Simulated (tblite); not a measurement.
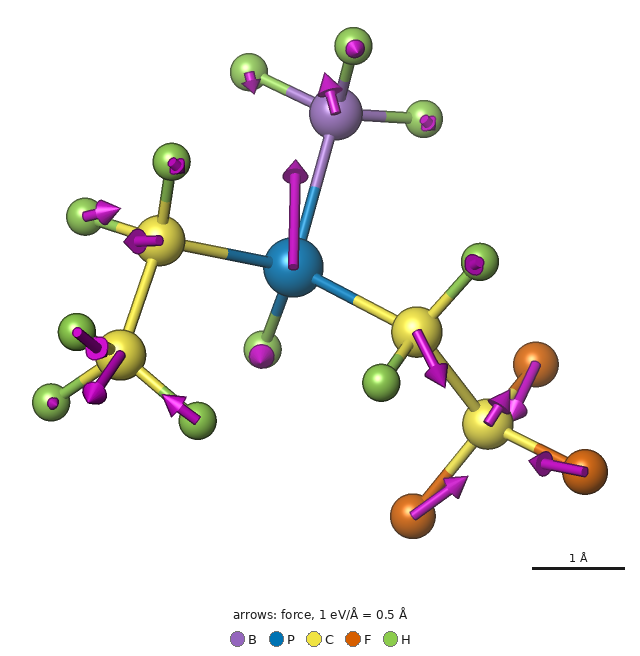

Starting geometry of C4H11BF3P with the computed forces as purple arrows. A ball-and-stick model, seen at a tilt.

The calculation used GFN2-xTB geometry optimisation, gas phase (tblite 0.8.0). 

Is this structure relaxed? If not, where do the atoms go?

Answer. It isn't relaxed: the largest force vector, on the P atom, is 3.00 eV/Å. The final displacements have little in common with the starting forces (cosine between the two patterns 0.23). The largest move after the best rigid fit is that of an H atom, 0.63 Å. By element the largest moves are H 0.63 Å, F 0.54 Å, C 0.24 Å, B 0.19 Å, P 0.17 Å. Some distances before and after: C–H 1.143 → 1.088 Å, C–P 1.811 → 1.865 Å, C–F 1.390 → 1.339 Å, C–H 1.127 → 1.093 Å. Bond angles that change, for instance: B–P–H 110.5° → 125.0°, C–P–H 109.2° → 99.2°, B–P–C 105.8° → 115.7°. Among other motions, groups turn about C–C by about 35°, C–P by about 25°. After 118 geometry steps the energy has fallen by 19.2 kcal/mol.

Time and hardware: the GFN2-xTB geometry optimisation behind this (20 atoms in its input) took 0.93 s of wall time on one thread of Arm Neoverse V1, with a peak memory of 0.18 GiB. The host was shared with other jobs, which can slow a run.
